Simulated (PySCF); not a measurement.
# Geometry relaxation of C₂H₁₀O₂Si₂

C₂H₁₀O₂Si₂, SMILES C[Si](C)(O)O[SiH3], computed with PBE0-D3(BJ)/def2-SVP geometry optimisation, gas phase (PySCF 2.14.0).

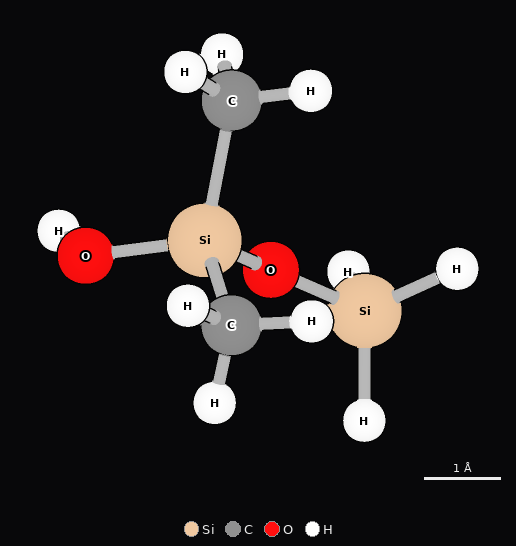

Fig. 1: The structure as given in the input (ball-and-stick view, seen at a tilt). Bond lengths as drawn: C–H 1.06 to 1.11 Å, C–Si 1.87 to 1.93 Å, H–O 0.95 Å, H–Si 1.46 to 1.48 Å and O–Si 1.58 to 1.65 Å.

Input file:
```
{"job": {"xc": "PBE0", "basis": "def2-SVP", "d3": "d3bj", "grid": 2, "kind": "geom", "shake": 0.01}, "charge": 0, "multiplicity": 1}
Si    -0.542110    -0.137681    -0.399989
C     -0.853994    -1.739633     0.522943
C     -1.489935     1.368616     0.353600
O      1.058737     0.277507    -0.444315
Si     2.539264     0.362047     0.095870
O     -1.037080    -0.397713    -1.939052
H     -0.299676    -2.552288     0.053285
H     -1.884435    -1.994327     0.532840
H     -0.511461    -1.658981     1.573172
H     -1.209564     1.501961     1.416516
H     -2.555075     1.240096     0.317429
H     -1.214719     2.294971    -0.147336
H      3.132484     1.405128    -0.740547
H      2.498348     0.758042     1.525361
H      3.162875    -0.953075    -0.065196
H     -0.805110     0.214016    -2.632436
```

The first line tells a small driver script what to run in PySCF; the rest is the geometry in Å.

Hardware: 1 CPU thread, shared host.

Command:
```bash
OMP_NUM_THREADS=1 python <driver script> task.json out
```

Log:
```
step   0  E = -810.95019253  max force = 0.054726
step   1  E = -810.96069017  max force = 0.007125
step   2  E = -810.96115455  max force = 0.002210
step   3  E = -810.96122974  max force = 0.000898
step   4  E = -810.96126229  max force = 0.000677
step   5  E = -810.96131107  max force = 0.001160
step   6  E = -810.96135354  max force = 0.001385
step   7  E = -810.96139998  max force = 0.001147
step   8  E = -810.96142971  max force = 0.001132
step   9  E = -810.96144406  max force = 0.000622
step  10  E = -810.96145060  max force = 0.000481
step  11  E = -810.96145550  max force = 0.000363
optimisation converged
```

Trajectory as extended XYZ (Å, eV, eV/Å), 12 frames, from step=0 to step=11:
```
16
Properties=species:S:1:pos:R:3:forces:R:3 step=0 energy=-22067.07873
Si   -0.5421   -0.1377   -0.4000   -0.7996   0.8562   0.9145
C    -0.8540   -1.7396    0.5229    1.5090   0.9014   0.2922
C    -1.4899    1.3686    0.3536    1.5181  -0.9807   0.3193
O     1.0587    0.2775   -0.4443   -2.8141  -0.3603  -0.8014
Si    2.5393    0.3620    0.0959    1.4527   0.3274   0.7708
O    -1.0371   -0.3977   -1.9390   -0.3382  -0.5426  -0.4976
H    -0.2997   -2.5523    0.0533    0.1766  -0.2868  -0.1761
H    -1.8844   -1.9943    0.5328   -1.4291  -0.2990  -0.0418
H    -0.5115   -1.6590    1.5732   -0.0620  -0.0016  -0.1873
H    -1.2096    1.5020    1.4165   -0.0212  -0.0751  -0.1229
H    -2.5551    1.2401    0.3174   -0.9625  -0.1408  -0.1401
H    -1.2147    2.2950   -0.1473    0.0612   0.3252  -0.3323
H     3.1325    1.4051   -0.7406    0.7471   0.3467  -0.1263
H     2.4983    0.7580    1.5254    0.2919   0.0578   0.2752
H     3.1629   -0.9531   -0.0652    0.5599  -0.4178   0.0288
H    -0.8051    0.2140   -2.6324    0.1103   0.2899  -0.1749
16
Properties=species:S:1:pos:R:3:forces:R:3 step=1 energy=-22067.36439
Si   -0.6203   -0.1003   -0.4200    0.2408  -0.3664   0.1326
C    -0.7071   -1.7730    0.3924   -0.2812   0.0219  -0.0942
C    -1.5722    1.2113    0.4993   -0.1595   0.2054  -0.1987
O     0.9727    0.3773   -0.4544   -0.0216   0.1880  -0.1498
Si    2.5201    0.4901    0.0859    0.2025  -0.0160   0.0700
O    -1.1449   -0.3154   -1.9851    0.0038   0.0832   0.0743
H    -0.1102   -2.5203   -0.1519    0.0128   0.0522  -0.0317
H    -1.7510   -2.1267    0.4160    0.0380  -0.0488   0.0266
H    -0.3447   -1.7264    1.4282    0.0372   0.0175   0.0882
H    -1.2673    1.2740    1.5536    0.0731  -0.0554   0.0497
H    -2.6612    1.0355    0.4713    0.0947  -0.0299  -0.0181
H    -1.3811    2.1998    0.0452   -0.0389  -0.0523   0.0431
H     3.2742    1.5145   -0.7023   -0.1041  -0.0148   0.0092
H     2.5472    0.8892    1.5305   -0.0156  -0.0124  -0.0442
H     3.2432   -0.8135   -0.0578   -0.0683   0.0106   0.0149
H    -0.9512    0.3860   -2.6133   -0.0140   0.0172   0.0282
16
Properties=species:S:1:pos:R:3:forces:R:3 step=2 energy=-22067.37702
Si   -0.6075   -0.1126   -0.4110    0.1137  -0.1113   0.0689
C    -0.7282   -1.7833    0.3972   -0.1121   0.0250   0.0052
C    -1.5626    1.2088    0.4910   -0.0318   0.0966  -0.0361
O     0.9824    0.3779   -0.4546   -0.0915   0.0536  -0.0842
Si    2.5304    0.4995    0.0835    0.0942  -0.0165   0.0300
O    -1.1376   -0.3064   -1.9744    0.0006  -0.0072  -0.0260
H    -0.1313   -2.5272   -0.1512    0.0219   0.0054  -0.0074
H    -1.7718   -2.1363    0.4171    0.0233   0.0034  -0.0027
H    -0.3670   -1.7424    1.4368    0.0131  -0.0057  -0.0086
H    -1.2561    1.2643    1.5473    0.0070  -0.0088   0.0067
H    -2.6478    1.0259    0.4569    0.0132  -0.0321   0.0069
H    -1.3732    2.1967    0.0401   -0.0084  -0.0134   0.0126
H     3.2566    1.5279   -0.7185   -0.0212   0.0057  -0.0022
H     2.5565    0.9066    1.5232    0.0022  -0.0029   0.0016
H     3.2492   -0.8040   -0.0563   -0.0146  -0.0061   0.0131
H    -0.9458    0.4066   -2.5898   -0.0096   0.0141   0.0221
16
Properties=species:S:1:pos:R:3:forces:R:3 step=3 energy=-22067.37907
Si   -0.6011   -0.1159   -0.4079    0.0204   0.0191   0.0361
C    -0.7343   -1.7848    0.3977   -0.0164   0.0002   0.0127
C    -1.5600    1.2097    0.4895    0.0228   0.0076   0.0010
O     0.9866    0.3793   -0.4598   -0.0462   0.0200  -0.0387
Si    2.5353    0.5003    0.0817    0.0263  -0.0160   0.0174
O    -1.1357   -0.3042   -1.9705    0.0021  -0.0321  -0.0352
H    -0.1363   -2.5266   -0.1531    0.0053  -0.0020   0.0032
H    -1.7777   -2.1356    0.4150    0.0013   0.0076  -0.0080
H    -0.3718   -1.7485    1.4371    0.0044  -0.0082  -0.0068
H    -1.2519    1.2659    1.5457   -0.0060   0.0056  -0.0015
H    -2.6427    1.0147    0.4571   -0.0066  -0.0169   0.0085
H    -1.3781    2.1979    0.0381   -0.0044   0.0013  -0.0031
H     3.2574    1.5244   -0.7281    0.0019   0.0003  -0.0015
H     2.5602    0.9161    1.5187    0.0030   0.0001   0.0024
H     3.2469   -0.8080   -0.0463    0.0005  -0.0031   0.0053
H    -0.9506    0.4173   -2.5776   -0.0085   0.0165   0.0083
16
Properties=species:S:1:pos:R:3:forces:R:3 step=4 energy=-22067.37996
Si   -0.5978   -0.1142   -0.4082   -0.0188   0.0348   0.0127
C    -0.7333   -1.7829    0.3967    0.0249  -0.0064   0.0084
C    -1.5583    1.2104    0.4897    0.0270  -0.0203   0.0135
O     0.9887    0.3825   -0.4672   -0.0020   0.0184  -0.0158
Si    2.5369    0.4977    0.0812   -0.0104  -0.0186   0.0112
O    -1.1377   -0.3031   -1.9696    0.0099  -0.0246  -0.0192
H    -0.1354   -2.5236   -0.1560   -0.0041  -0.0042   0.0034
H    -1.7768   -2.1322    0.4129   -0.0076   0.0039  -0.0054
H    -0.3686   -1.7503    1.4354   -0.0035  -0.0041  -0.0034
H    -1.2466    1.2705    1.5448   -0.0042   0.0089  -0.0048
H    -2.6391    1.0035    0.4633   -0.0077  -0.0028   0.0060
H    -1.3869    2.1989    0.0357   -0.0066   0.0051  -0.0071
H     3.2665    1.5124   -0.7334    0.0076  -0.0030  -0.0019
H     2.5584    0.9234    1.5154    0.0008   0.0024   0.0010
H     3.2393   -0.8168   -0.0321    0.0046  -0.0010  -0.0002
H    -0.9629    0.4258   -2.5711   -0.0099   0.0115   0.0015
16
Properties=species:S:1:pos:R:3:forces:R:3 step=5 energy=-22067.38128
Si   -0.5926   -0.1078   -0.4114   -0.0596   0.0134  -0.0201
C    -0.7250   -1.7773    0.3926    0.0591  -0.0091  -0.0046
C    -1.5549    1.2125    0.4915    0.0168  -0.0422   0.0193
O     0.9921    0.3907   -0.4850    0.0536   0.0268   0.0120
Si    2.5369    0.4893    0.0820   -0.0506  -0.0209   0.0022
O    -1.1450   -0.3006   -1.9696    0.0243   0.0048   0.0153
H    -0.1288   -2.5164   -0.1647   -0.0135  -0.0036   0.0012
H    -1.7689   -2.1249    0.4090   -0.0131  -0.0028   0.0018
H    -0.3555   -1.7509    1.4296   -0.0124   0.0039   0.0039
H    -1.2315    1.2833    1.5423    0.0047   0.0100  -0.0058
H    -2.6318    0.9832    0.4820   -0.0051   0.0152   0.0014
H    -1.4081    2.2012    0.0299   -0.0073   0.0066  -0.0098
H     3.2914    1.4781   -0.7411    0.0107  -0.0063  -0.0023
H     2.5482    0.9387    1.5092   -0.0018   0.0049  -0.0017
H     3.2168   -0.8394    0.0023    0.0068   0.0009  -0.0059
H    -0.9969    0.4424   -2.5613   -0.0126  -0.0017  -0.0070
16
Properties=species:S:1:pos:R:3:forces:R:3 step=6 energy=-22067.38244
Si   -0.5888   -0.0999   -0.4171   -0.0702  -0.0237  -0.0388
C    -0.7115   -1.7710    0.3862    0.0553  -0.0070  -0.0153
C    -1.5499    1.2150    0.4942   -0.0017  -0.0392   0.0164
O     0.9946    0.4006   -0.5057    0.0712   0.0357   0.0235
Si    2.5329    0.4781    0.0848   -0.0567  -0.0189  -0.0040
O    -1.1560   -0.2966   -1.9705    0.0316   0.0318   0.0397
H    -0.1183   -2.5084   -0.1766   -0.0136  -0.0015  -0.0004
H    -1.7553   -2.1188    0.4062   -0.0100  -0.0067   0.0076
H    -0.3362   -1.7486    1.4211   -0.0133   0.0091   0.0077
H    -1.2093    1.2993    1.5385    0.0117   0.0082  -0.0054
H    -2.6228    0.9666    0.5072   -0.0003   0.0226  -0.0004
H    -1.4302    2.2028    0.0228   -0.0033   0.0034  -0.0086
H     3.3210    1.4335   -0.7461    0.0083  -0.0067  -0.0019
H     2.5311    0.9564    1.5027   -0.0022   0.0050  -0.0032
H     3.1856   -0.8661    0.0437    0.0054   0.0010  -0.0063
H    -1.0406    0.4591   -2.5538   -0.0123  -0.0132  -0.0105
16
Properties=species:S:1:pos:R:3:forces:R:3 step=7 energy=-22067.38370
Si   -0.5862   -0.0899   -0.4266   -0.0526  -0.0590  -0.0435
C    -0.6903   -1.7634    0.3756    0.0215  -0.0029  -0.0209
C    -1.5413    1.2189    0.4986   -0.0237  -0.0193   0.0077
O     0.9960    0.4141   -0.5338    0.0527   0.0418   0.0219
Si    2.5228    0.4620    0.0899   -0.0326  -0.0135  -0.0081
O    -1.1732   -0.2892   -1.9722    0.0278   0.0471   0.0491
H    -0.1016   -2.4983   -0.1951   -0.0059   0.0016  -0.0006
H    -1.7332   -2.1143    0.4044   -0.0011  -0.0074   0.0106
H    -0.3062   -1.7428    1.4071   -0.0063   0.0106   0.0077
H    -1.1728    1.3220    1.5315    0.0152   0.0041  -0.0028
H    -2.6092    0.9528    0.5454    0.0047   0.0199   0.0004
H    -1.4546    2.2036    0.0132    0.0051  -0.0013  -0.0049
H     3.3592    1.3679   -0.7490    0.0020  -0.0043  -0.0014
H     2.5037    0.9810    1.4935   -0.0007   0.0028  -0.0032
H     3.1360   -0.9016    0.1013    0.0009  -0.0002  -0.0023
H    -1.1029    0.4790   -2.5465   -0.0068  -0.0199  -0.0096
16
Properties=species:S:1:pos:R:3:forces:R:3 step=8 energy=-22067.38451
Si   -0.5868   -0.0834   -0.4348   -0.0172  -0.0582  -0.0268
C    -0.6726   -1.7589    0.3658   -0.0140  -0.0001  -0.0152
C    -1.5330    1.2224    0.5032   -0.0295   0.0010  -0.0006
O     0.9946    0.4250   -0.5550    0.0117   0.0390   0.0105
Si    2.5112    0.4491    0.0941    0.0023  -0.0101  -0.0067
O    -1.1889   -0.2813   -1.9734    0.0120   0.0334   0.0322
H    -0.0870   -2.4910   -0.2111    0.0033   0.0029   0.0004
H    -1.7135   -2.1153    0.4057    0.0054  -0.0045   0.0078
H    -0.2800   -1.7363    1.3942    0.0028   0.0069   0.0035
H    -1.1388    1.3396    1.5249    0.0113   0.0000  -0.0004
H    -2.5977    0.9506    0.5789    0.0059   0.0094   0.0023
H    -1.4669    2.2032    0.0063    0.0104  -0.0037  -0.0009
H     3.3856    1.3136   -0.7497   -0.0032  -0.0011  -0.0013
H     2.4808    1.0009    1.4850    0.0010   0.0004  -0.0019
H     3.0910   -0.9283    0.1463   -0.0031  -0.0008   0.0023
H    -1.1518    0.4923   -2.5431    0.0010  -0.0145  -0.0054
16
Properties=species:S:1:pos:R:3:forces:R:3 step=9 energy=-22067.38490
Si   -0.5896   -0.0818   -0.4381    0.0100  -0.0320  -0.0046
C    -0.6651   -1.7584    0.3610   -0.0252   0.0005  -0.0046
C    -1.5288    1.2242    0.5068   -0.0180   0.0088  -0.0045
O     0.9914    0.4303   -0.5633   -0.0180   0.0300   0.0025
Si    2.5038    0.4436    0.0949    0.0199  -0.0100  -0.0038
O    -1.1977   -0.2764   -1.9733   -0.0045   0.0078   0.0067
H    -0.0798   -2.4883   -0.2187    0.0065   0.0023   0.0010
H    -1.7040   -2.1200    0.4088    0.0063  -0.0006   0.0026
H    -0.2669   -1.7322    1.3873    0.0066   0.0018  -0.0007
H    -1.1201    1.3461    1.5223    0.0043  -0.0020   0.0012
H    -2.5931    0.9565    0.5968    0.0036   0.0004   0.0027
H    -1.4659    2.2026    0.0043    0.0085  -0.0025   0.0013
H     3.3937    1.2888   -0.7522   -0.0039   0.0005  -0.0017
H     2.4714    1.0101    1.4798    0.0016  -0.0002  -0.0007
H     3.0679   -0.9397    0.1646   -0.0037  -0.0009   0.0040
H    -1.1711    0.4968   -2.5437    0.0060  -0.0040  -0.0016
16
Properties=species:S:1:pos:R:3:forces:R:3 step=10 energy=-22067.38508
Si   -0.5924   -0.0822   -0.4381    0.0185  -0.0066   0.0058
C    -0.6641   -1.7592    0.3599   -0.0154   0.0004   0.0035
C    -1.5276    1.2250    0.5097   -0.0028   0.0065  -0.0039
O     0.9881    0.4326   -0.5645   -0.0248   0.0214   0.0030
Si    2.5009    0.4421    0.0928    0.0182  -0.0100  -0.0033
O    -1.2018   -0.2740   -1.9723   -0.0138  -0.0089  -0.0088
H    -0.0776   -2.4873   -0.2209    0.0044   0.0009   0.0006
H    -1.7014   -2.1243    0.4118    0.0030   0.0013  -0.0009
H    -0.2624   -1.7306    1.3849    0.0049  -0.0016  -0.0020
H    -1.1133    1.3463    1.5231   -0.0011  -0.0021   0.0016
H    -2.5927    0.9627    0.6044    0.0005  -0.0030   0.0015
H    -1.4610    2.2025    0.0060    0.0035  -0.0006   0.0020
H     3.3932    1.2810   -0.7579   -0.0018   0.0000  -0.0018
H     2.4718    1.0136    1.4758    0.0013   0.0004  -0.0006
H     3.0591   -0.9433    0.1677   -0.0022  -0.0007   0.0029
H    -1.1728    0.4973   -2.5450    0.0076   0.0026   0.0005
16
Properties=species:S:1:pos:R:3:forces:R:3 step=11 energy=-22067.38521
Si   -0.5950   -0.0818   -0.4368    0.0164   0.0094   0.0061
C    -0.6637   -1.7593    0.3597    0.0017   0.0007   0.0086
C    -1.5274    1.2259    0.5135    0.0093   0.0011  -0.0013
O     0.9848    0.4357   -0.5653   -0.0187   0.0154   0.0081
Si    2.4994    0.4405    0.0887    0.0085  -0.0097  -0.0048
O    -1.2057   -0.2718   -1.9704   -0.0171  -0.0160  -0.0139
H    -0.0760   -2.4855   -0.2224    0.0000  -0.0005  -0.0003
H    -1.6997   -2.1274    0.4147   -0.0011   0.0018  -0.0027
H    -0.2586   -1.7297    1.3835    0.0007  -0.0034  -0.0017
H    -1.1094    1.3455    1.5257   -0.0045  -0.0016   0.0014
H    -2.5929    0.9669    0.6112   -0.0020  -0.0033  -0.0006
H    -1.4577    2.2030    0.0098   -0.0017   0.0014   0.0019
H     3.3926    1.2725   -0.7676    0.0010  -0.0013  -0.0018
H     2.4764    1.0171    1.4696    0.0006   0.0012  -0.0011
H     3.0507   -0.9474    0.1682   -0.0004  -0.0005   0.0007
H    -1.1716    0.4979   -2.5449    0.0072   0.0052   0.0012
```

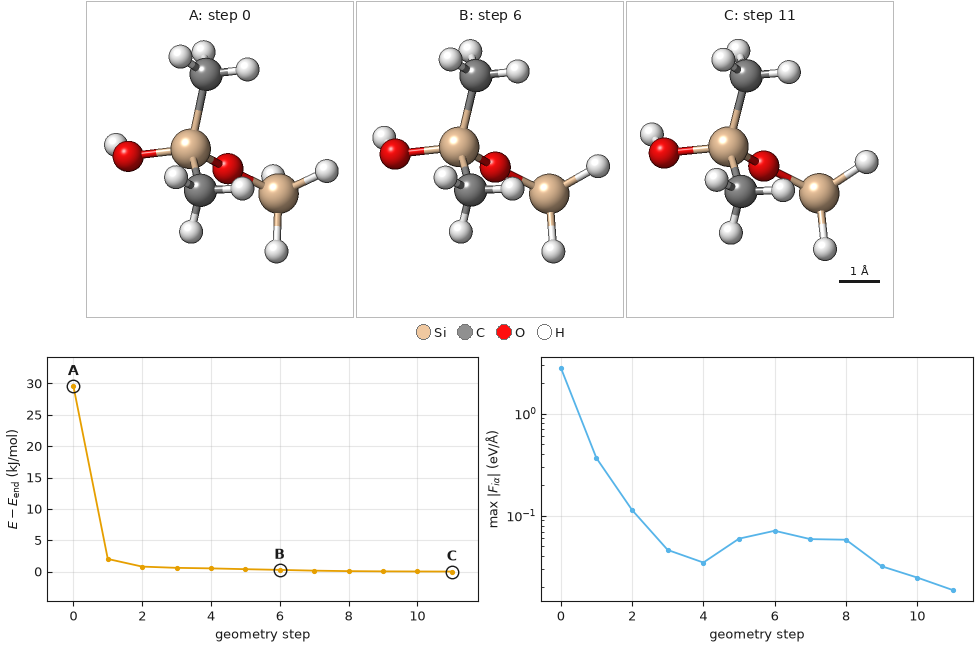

Fig. 2: Frames of the relaxation (ball-and-stick view, seen at a tilt) above the curves, on which the letters mark them (steps are counted from 0).

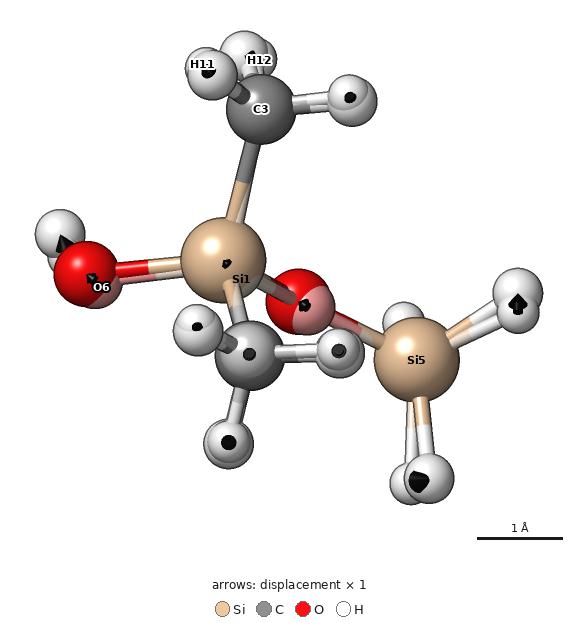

Fig. 3: Start (faint) and end (solid) with the displacements as black arrows, at true length (ball-and-stick view, seen at a tilt). The two geometries are laid on each other by the best rigid fit. Over 11 geometry steps the energy falls by 29.6 kJ/mol. The largest force component goes from 2.8 to 0.019 eV/Å. H13 moves most after the best rigid fit: 0.47 Å. Largest moves by element: H 0.47 Å, O 0.14 Å, C 0.12 Å, Si 0.08 Å. Among the contacts that change: O4–Si5 1.578 → 1.650 Å, Si1–C3 1.933 → 1.866 Å, C2–H8 1.062 → 1.101 Å, Si5–H15 1.464 → 1.496 Å. Among the angles that change: Si1–O4–Si5 155.8° → 147.2°, O4–Si5–H13 102.9° → 108.9°, H13–Si5–H15 113.9° → 109.1°. (Atoms are counted from 1 in the order of the input.)

Summary:

```csv
quantity,value
outcome,converged
total energy,−810.961456 hartree
dipole moment,1.06 D
point group,C1
wall time,1.9 min
peak memory,0.8 GiB
```

Hardware: one thread of Arm Neoverse V2. The machine was shared with other jobs.
